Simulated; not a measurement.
# ClH₃Si···H₂O: what the fields show

Input file:

```
crystal:
  periodic: [false, false, false]
  atoms:
    - { symbol: Si, position_ang: [-0.138458, -0.21065, -0.108998] }
    - { symbol: H, position_ang: [-0.155122, -0.193692, 1.361307] }
    - { symbol: Cl, position_ang: [1.826251, -0.45662, -0.73643] }
    - { symbol: H, position_ang: [-0.715849, 1.014774, -0.700086] }
    - { symbol: H, position_ang: [-0.877478, -1.409708, -0.58221] }
    - { symbol: O, position_ang: [1.097201, 1.915919, 1.393621] }
    - { symbol: H, position_ang: [1.99645, 1.811321, 1.051675] }
    - { symbol: H, position_ang: [0.984706, 1.147356, 1.997121] }
basis:
  gaussian: { orbitals: "6-31G*" }
hamiltonian:
  xc: pbe0
  dispersion: d4
relax:
  f_tol: 0.03
  max_steps: 50
output:
  orbitals: {}
```

Run with:

```sh
dft run input.yaml --threads 1 --pin off --max-ram 2048MiB --backend cpu --events-out ev --progress --plain --runs-dir out
```

The fields are those of the run's last geometry, not of the input's.

Computed with RKS PBE0-D4/6-31G* in the program.

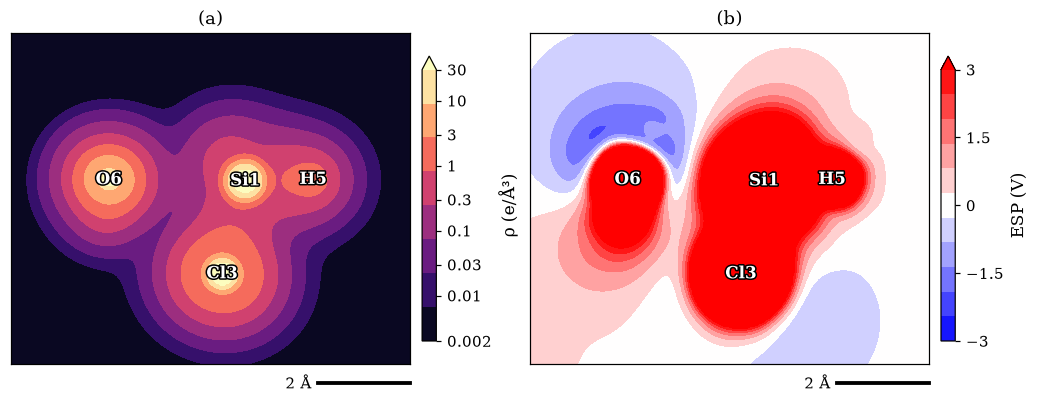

Figure 1. (a) total electron density; (b) molecular electrostatic potential on the plane of atoms Cl3, Si1 and H5.

What does the map show?

- The plane passes through Si, Cl, H and O nuclei.
- Si1···O6 (2.96 Å): the density falls to about 0.09 e/Å³ on the way.
- Si–Cl (2.08 Å): ρ at the midpoint is about 0.84 e/Å³.
- Si–H (1.49 Å): the density is about 0.79 e/Å³ at the midpoint.
- Outside the dense part of the complex the potential is most negative (−2.0 V) near O6.

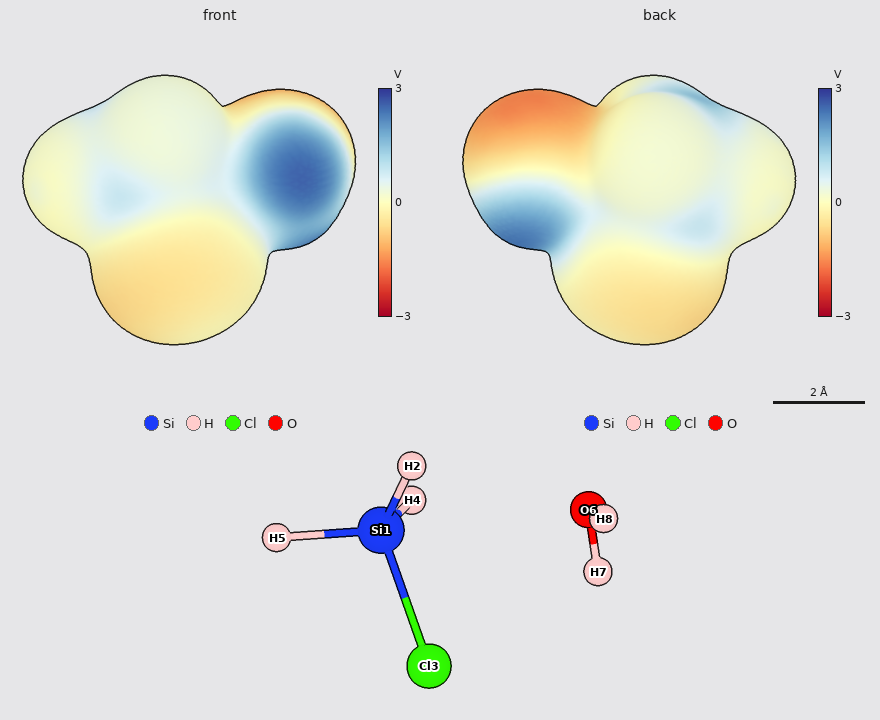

Figure 2. The molecular electrostatic potential painted on the density surface at 0.002 e/bohr³, seen from the front and from behind; red is negative and blue positive. The bare structure is drawn below in the same view.

Which sites attract a positive test charge, and which a negative one?

A positive charge is drawn to the negative regions and a negative charge to the positive ones. The most negative region (about −1.6 V) lies over O6, the most positive (about +2.5 V) over H8. O6 is a likely acceptor of a hydrogen bond.

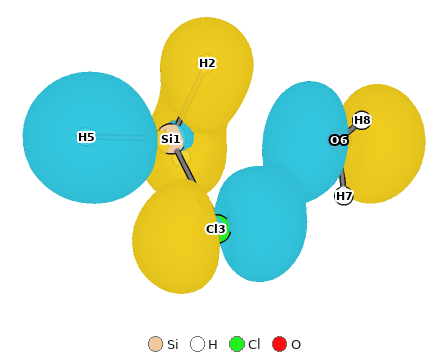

Figure 3. The HOMO−1 at ±0.08 Å⁻³ᐟ² (yellow and cyan are the two phases), seen at a tilt.

Describe this orbital and give its energy.

It lies mainly on O6 (about 35 %), Cl3 (about 20 %), Si1 (about 15 %) and H5 (about 15 %). Its energy is −8.82 eV.

Timing: the PBE0-D4/6-31G* relaxation behind this (8 atoms in its input) took 25 s on one thread of AMD EPYC 7R43 (Zen 3), with a peak memory of 0.14 GiB. The host was shared with other jobs. The program was a development build.
